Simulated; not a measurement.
# Simulated STM of Au(110)-(1x2)-Sn, hollow site, part 2 of 3

What would an STM show on Au(110)-(1x2)-Sn, hollow site at several biases?

Plane-wave DFT, PBE, built-in PAW (the session's first sound run).

So far, work function, upper face (eV): step 2 (relaxing the slab) 4.30.

## Step 3: Band densities for the images

This step: plane-wave DFT, PBE, built-in PAW; Tersoff-Hamann images.

In the Tersoff-Hamann model the current follows the density of the states between the Fermi level and the bias, at the tip's place. That density is a faint tail, so the mesh is dense, empty bands are added and converged tightly, and narrow windows give the spectrum.

input.yaml

```yaml
crystal:
  lattice:
    - [8.16, 0.0, 0.0]
    - [0.0, 2.8849956672, 0.0]
    - [0.0, 0.0, 24.0438045076]
  atoms:
    - { symbol: Au, position: [0.0, 0.0, 0.3535214237] }
    - { symbol: Au, position: [0.5, 0.0, 0.3535214237] }
    - { symbol: Au, position: [0.25, 0.5, 0.4135159987] }
    - { symbol: Au, position: [0.75, 0.5, 0.4135159987] }
    - { symbol: Au, position: [-0.0083401118, 0.0, 0.4786903307] }
    - { symbol: Au, position: [0.5083401118, 0.0, 0.4786903307] }
    - { symbol: Au, position: [0.25, 0.5, 0.5364227404] }
    - { symbol: Au, position: [0.75, 0.5, 0.5479529614] }
    - { symbol: Au, position: [0.0016682432, 0.0, 0.6060249448] }
    - { symbol: Au, position: [0.4983317568, 0.0, 0.6060249448] }
    - { symbol: Sn, position: [0.25, 0.5, 0.668507775] }
kpoints:
  mp_grid: { grid: [8, 20, 1] }
hamiltonian:
  xc: pbe
scf:
  occupations: { method: fermi_dirac, width: 0.05 }
  convergence: { dr2_threshold: 1.0e-09 }
  n_extra_bands: 23
efield:
  axis: 3
  dipole_correction: true
  ramp_position: 0.97
  ramp_width: 0.06
output:
  band_densities:
    - { e_range: [-0.3, 0] }
    - { e_range: [-1.0, 0] }
    - { e_range: [-2.0, 0] }
    - { e_range: [0, 0.3] }
    - { e_range: [0, 1.0] }
    - { e_range: [0, 2.0] }
    - { e_range: [-2.0, -1.8] }
    - { e_range: [-1.8, -1.6] }
    - { e_range: [-1.6, -1.4] }
    - { e_range: [-1.4, -1.2] }
    - { e_range: [-1.2, -1.0] }
    - { e_range: [-1.0, -0.8] }
    - { e_range: [-0.8, -0.6] }
    - { e_range: [-0.6, -0.4] }
    - { e_range: [-0.4, -0.2] }
    - { e_range: [-0.2, 0.0] }
    - { e_range: [0.0, 0.2] }
    - { e_range: [0.2, 0.4] }
    - { e_range: [0.4, 0.6] }
    - { e_range: [0.6, 0.8] }
    - { e_range: [0.8, 1.0] }
    - { e_range: [1.0, 1.2] }
    - { e_range: [1.2, 1.4] }
    - { e_range: [1.4, 1.6] }
    - { e_range: [1.6, 1.8] }
    - { e_range: [1.8, 2.0] }
  band_residual_tolerance: 0.0001
  dos: { projected: true, e_range: [-5, 4] }
  write_potential: true
  write_density: true
  volumetric_format: npy
```

On the command line:

```sh
dft run input.yaml --threads 4 --pin off --max-ram 12288MiB --backend cpu --events-out ev --progress --plain --runs-dir out
```

Numbers of over 12 decimals in the logs are rounded to 6 here.

Output:

```text
[...]
Crystal: 11 atoms, lattice volume = 566.029 Å³
Basis set: ecut = 420 eV, 11083 PW (Γ)
Bands: 125, of which v1, the nominal top of the filled ones, is band 102 counted from 1 (101 counted from 0)
Symmetry: 4 space group operations
[...]
k-points: 55 of 160
[...]
SCF iter   1: F=—  HF=-137515.567658 eV  |F-HF|=—  |Δ(HF+E_count)|=         —  Δρ=2.04e-3  dr2=3.18e-1  ethr=1.77e-3  p=0.038 e·Å  D=1.23e-2 V/Å  ΔV_dip=-0.30 eV  dr2_dipole=1.03e-1  V_vac-E_F(+/−)=4.27/4.57 eV  ⟨swp⟩=7.1  Hψ=28416  notcnv=0  defer=450
[...]
SCF iter  10: F=-137515.572745 eV  HF=-137515.572745 eV  |F-HF|=3.78e-10  |Δ(HF+E_count)|=   2.12e-9  Δρ=1.91e-7  dr2=2.77e-10  ethr=1.00e-12  p=0.087 e·Å  D=2.80e-2 V/Å  ΔV_dip=-0.67 eV  dr2_dipole=1.33e-14  V_vac-E_F(+/−)=4.30/4.97 eV  ⟨swp⟩=20.8  Hψ=32926  notcnv=0
SCF 1 converged in 10 iterations: F = -137515.572745 eV  dr2 = 2.77e-10
[...]
SCF converged after 10 iterations
Free energy (F): -137515.572745 eV
[...]
Internal energy: -137515.546100 eV  (E = F + TS)
E sigma→0 (E₀):  -137515.559423 eV
Entropy (-TS):   -0.026645 eV (-2.422 meV/atom)
Fermi energy:    3.628001 eV
Dipole field:    D = 0.027971 V/Å  (p = 0.087497 e·Å, saw-weighted, corrected)
Work function:   Φ+ = 4.2987 eV   Φ− = 4.9712 eV
[...]
--- Band table (eV; the first three rows and the last of 55) ---
  k-point 0: bands = [... 98 lower, 1.8493, 1.9126, 2.0128, 2.0260, 2.1256, 2.3490, 3.1775, 3.8559, ... 19 higher]
  k-point 1: bands = [... 98 lower, 1.7480, 1.8671, 1.9873, 2.0832, 2.2748, 2.5611, 3.4048, 3.9277, ... 19 higher]
  k-point 2: bands = [... 98 lower, 1.7313, 1.8755, 2.0915, 2.1654, 2.6004, 2.9654, 3.8503, 4.1590, ... 19 higher]
  k-point 54: bands = [... 98 lower, 3.9983, 4.0262, 4.1027, 4.7190, 4.9974, 5.0759, 5.4443, 6.3390, ... 19 higher]
--- Band densities, each state counted as filled ---
  window                                       electrons  max residual (eV)  cut levels
  e_range: [-0.3, 0]                            1.087500             3.3e-6           0
  e_range: [-1, 0]                              3.650000             3.3e-6           0
  e_range: [-2, 0]                             13.675000             3.3e-6           0
  e_range: [0, 0.3]                             1.162500             3.1e-5           0
  e_range: [0, 1]                               3.725000             3.5e-5           0
  e_range: [0, 2]                               7.400000             3.5e-5           0
  e_range: [-2, -1.8]                           4.225000             2.4e-6           0
  e_range: [-1.8, -1.6]                         2.987500             2.6e-6           0
  e_range: [-1.6, -1.4]                         0.962500             2.2e-6           0
  e_range: [-1.4, -1.2]                         1.050000             2.4e-6           0
  e_range: [-1.2, -1]                           0.800000             1.3e-6           0
  e_range: [-1, -0.8]                           0.637500             1.6e-6           0
  e_range: [-0.8, -0.6]                         0.900000             2.3e-6           0
  e_range: [-0.6, -0.4]                         0.825000             2.6e-6           0
  e_range: [-0.4, -0.2]                         0.650000             1.5e-6           0
  e_range: [-0.2, 0]                            0.637500             3.3e-6           0
  e_range: [0, 0.2]                             0.750000             2.5e-5           0
  e_range: [0.2, 0.4]                           0.662500             3.1e-5           0
  e_range: [0.4, 0.6]                           0.762500             3.5e-5           0
  e_range: [0.6, 0.8]                           0.950000             3.3e-5           0
  e_range: [0.8, 1]                             0.600000             2.7e-5           0
  e_range: [1, 1.2]                             0.937500             3.3e-5           0
  e_range: [1.2, 1.4]                           0.812500             3.1e-5           0
  e_range: [1.4, 1.6]                           0.787500             2.6e-5           0
  e_range: [1.6, 1.8]                           0.675000             3.3e-5           0
  e_range: [1.8, 2]                             0.462500             2.2e-5           0
```

The job ended after 3 min (4 threads of Arm Neoverse V1, shared host; peak memory 4.2 GiB; 12 min of CPU time).

The column dr2 measures how far the density is from self-consistency, as an energy; F and HF (Harris–Foulkes) agree once it is small.

Numbers from this step:

```
energy at zero smearing        : -137515.5594 eV
work function, upper face      : 4.299 eV
work function, lower face      : 4.971 eV
dipole along the normal        : 0.08750 e·Å
decay constant at -0.3 V       : 1.173 Å⁻¹
decay constant at -1 V         : 1.205 Å⁻¹
decay constant at -2 V         : 1.232 Å⁻¹
decay constant at +0.3 V       : 1.114 Å⁻¹
decay constant at +1 V         : 1.056 Å⁻¹
decay constant at +2 V         : 0.9896 Å⁻¹
step between the vacuum levels : -0.6725 eV
```

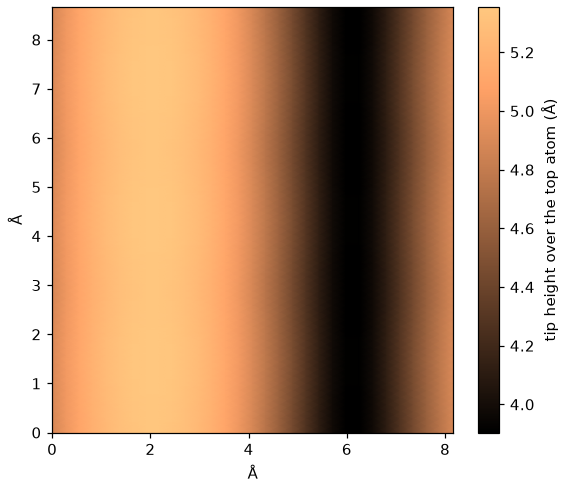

Tip height over the top atom over a1 and a2. Constant current at the density 5.719e-07 e/Å^3, sample bias +0.3 V. The cell is repeated, with its origin at the lower left corner.

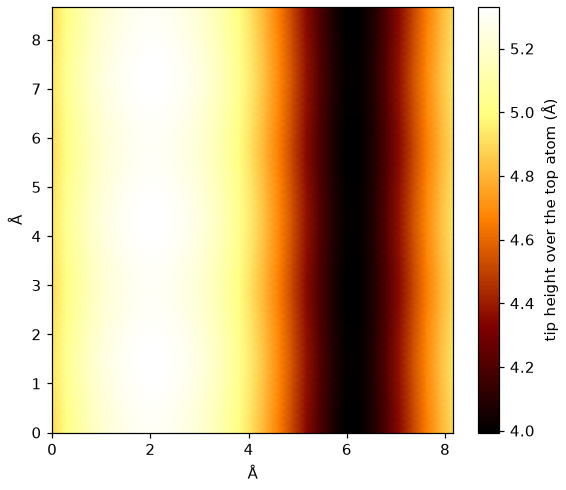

Tip height over the top atom over a1 and a2. Constant current at the density 4.399e-07 e/Å^3, sample bias -0.3 V. The cell is repeated, with its origin at the lower left corner.

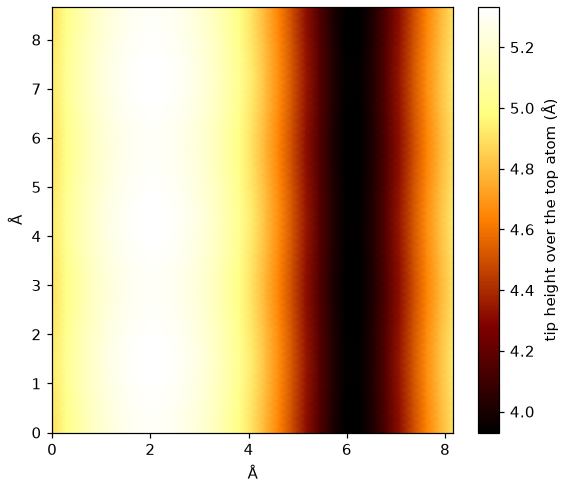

Tip height over the top atom over a1 and a2. Constant current at the density 1.076e-06 e/Å^3, sample bias -1 V. The cell is repeated, with its origin at the lower left corner.

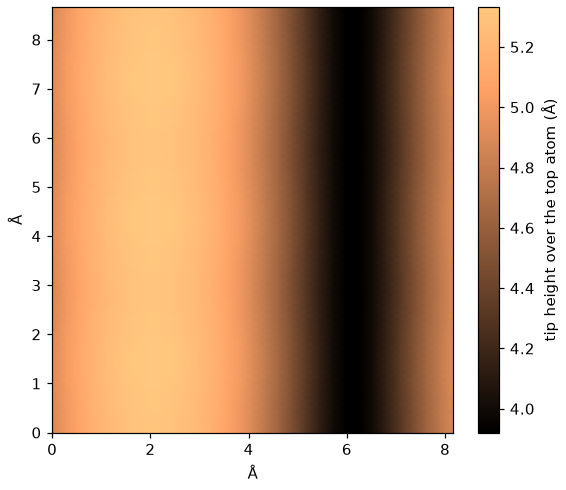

Tip height over the top atom over a1 and a2. Constant current at the density 1.736e-06 e/Å^3, sample bias -2 V. The cell is repeated, with its origin at the lower left corner.

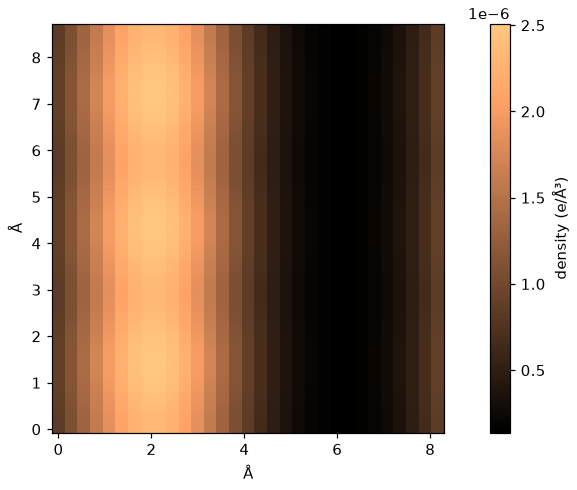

Density over a1 and a2. Constant height 5 Å over the top atom, sample bias -1 V. The cell is repeated, with its origin at the lower left corner.

Table of local density of states 4 A over the top atom by energy, zero at the Fermi level; values in e/(Å³ eV):

```
energy (eV)  mean over the cell  over Sn (atom 11)  over Au (atom 9)
      -1.90              2.8e-6             9.0e-6            1.5e-6
      -1.70              3.8e-6             1.0e-5            2.5e-6
      -1.50              8.8e-6             2.6e-5            4.9e-6
      -1.30              1.3e-5             3.5e-5            7.9e-6
      -1.10              1.5e-5             4.0e-5            9.4e-6
      -0.90              9.7e-6             2.7e-5            6.2e-6
      -0.70              1.4e-5             3.8e-5            9.0e-6
      -0.50              1.0e-5             2.9e-5            6.8e-6
      -0.30              1.5e-5             3.8e-5            1.0e-5
      -0.10              1.3e-5             3.7e-5            8.1e-6
       0.10              7.7e-6             1.9e-5            6.0e-6
       0.30              2.6e-5             7.5e-5            1.5e-5
       0.50              2.7e-5             7.4e-5            1.7e-5
       0.70              4.5e-5             1.3e-4            2.8e-5
       0.90              3.4e-5             9.3e-5            2.2e-5
       1.10              5.3e-5             1.4e-4            3.6e-5
       1.30              4.2e-5             1.1e-4            3.1e-5
       1.50              4.3e-5             1.1e-4            3.0e-5
       1.70              4.9e-5             1.1e-4            4.0e-5
       1.90              4.5e-5             1.0e-4            3.8e-5
```

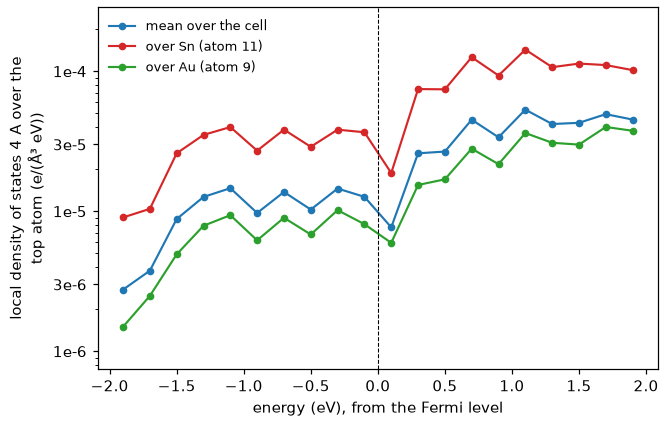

Local density of states 4 A over the top atom against energy.

States from 0 to 2 eV. Table of planar mean of the window's density by height over the top atom:

```
height over the top atom (Å)  planar mean of the window's density (e/Å³)
                        1.50                                     0.00829
                        1.75                                     0.00548
                        2.00                                     0.00351
                        2.25                                     0.00221
                        2.50                                     0.00138
                        2.75                                      8.6e-4
                        3.00                                      5.3e-4
                        3.25                                      3.3e-4
                        3.50                                      2.0e-4
                        3.75                                      1.2e-4
                        4.00                                      7.4e-5
                        4.25                                      4.5e-5
                        4.50                                      2.7e-5
                        4.75                                      1.7e-5
                        5.00                                      1.0e-5
                        5.25                                      6.2e-6
                        5.50                                      3.7e-6
                        5.75                                      2.3e-6
                        6.00                                      1.4e-6
                        6.25                                      8.5e-7
                        6.50                                      5.2e-7
```

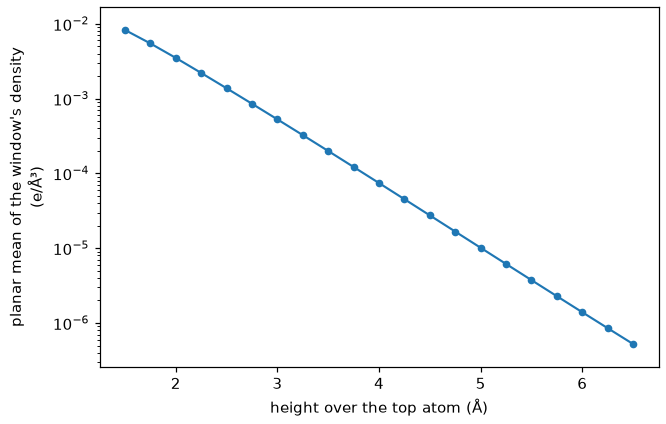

Planar mean of the window's density, plotted against height over the top atom.

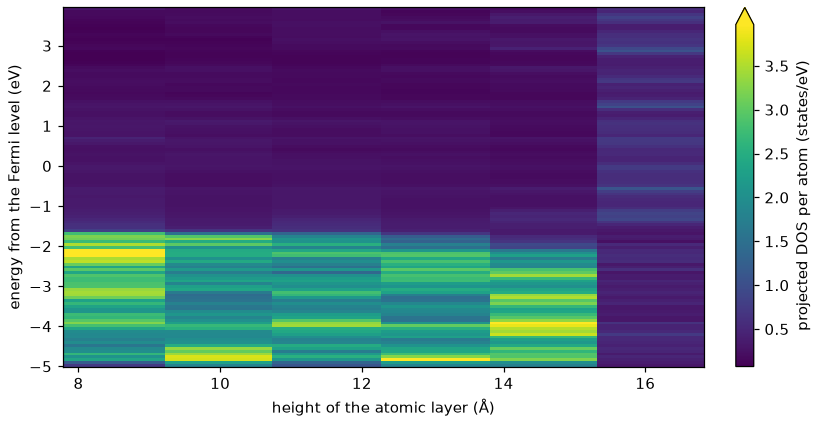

Projected DOS per atom over height of the atomic layer and energy from the Fermi level. Layers: Au2 Au2 Au2 Au2 Au2 Sn from below.

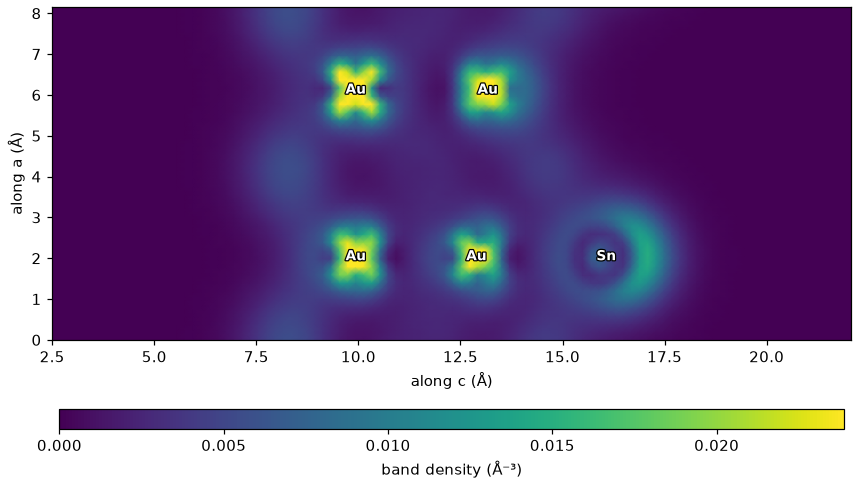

Band density in the ca plane at fractional y = 0.500, with atoms of Au and Sn within 0.2 Å of it. The far vacuum is left out of the map.

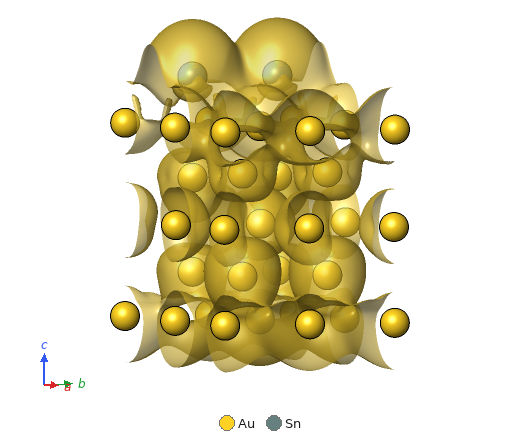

Surface of band density = 0.0036 Å⁻³, which holds about 70 % of the integral of its size. 1×2×1 cells are drawn.

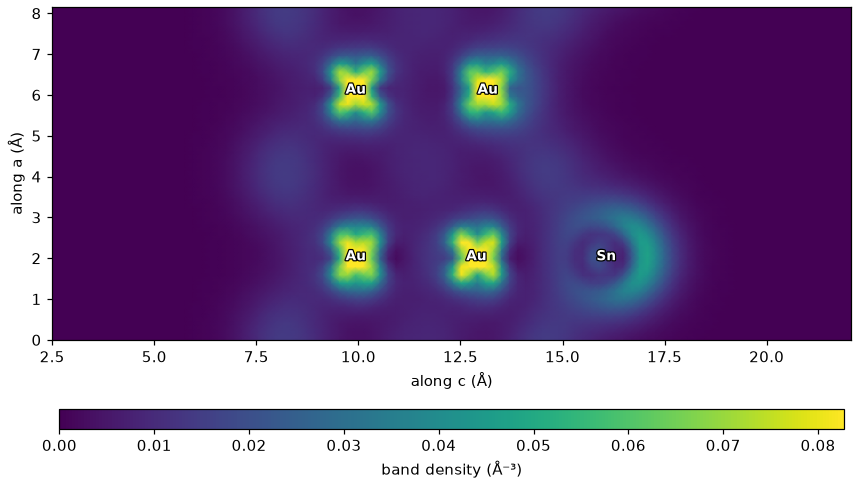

Band density in the ca plane at fractional y = 0.500, with atoms of Au and Sn within 0.2 Å of it. The far vacuum is left out of the map.

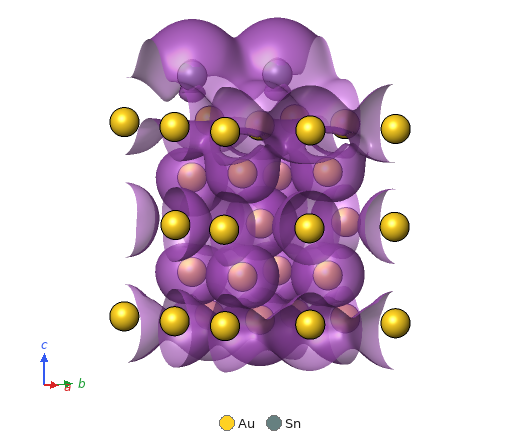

Surface of band density = 0.012 Å⁻³, which holds about 70 % of the integral of its size. 1×2×1 cells are drawn.

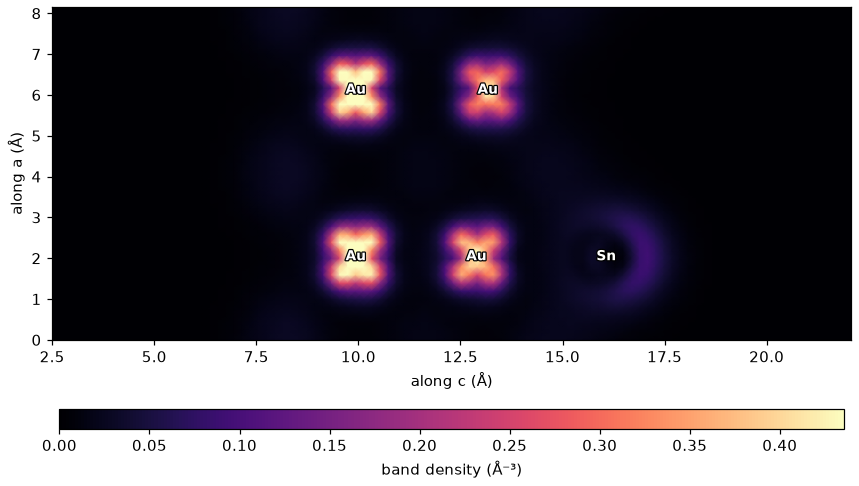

Band density in the ca plane at fractional y = 0.500, with atoms of Au and Sn within 0.2 Å of it. The far vacuum is left out of the map.

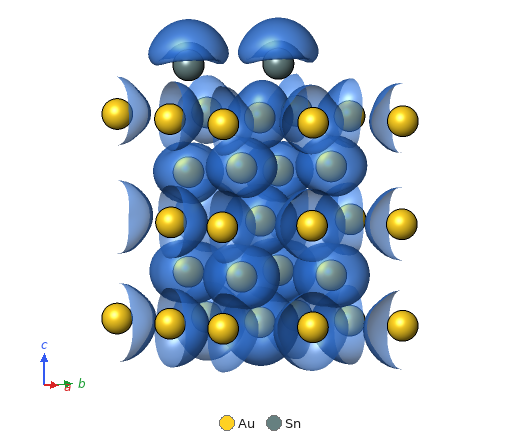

Surface of band density = 0.057 Å⁻³, which holds about 70 % of the integral of its size. 1×2×1 cells are drawn.

By hand: a state at energy E under a flat barrier decays with κ = 0.512 √(barrier in eV) Å⁻¹. For the window at +0.3 V the mean barrier is 4.30 − (+0.15) = 4.15 eV, so κ = 1.04 Å⁻¹ for states at the zone centre; the fit gives 1.11 Å⁻¹. It is larger, as for states with momentum along the surface, which decay faster.

Over the biases and setpoints the corrugation runs from 1.3 to 1.7 Å.

[end of part 2 of 3]

[Logs are printed without paths, hosts, clocks, repeated set-up lines and the standing remarks that a program may print on its own settings, such as how far it seeks lower states.]

[Hosts, paths, dates, database ids (printed as entryN), source tags and the programs' standing remarks are cut or masked in the printed files.]
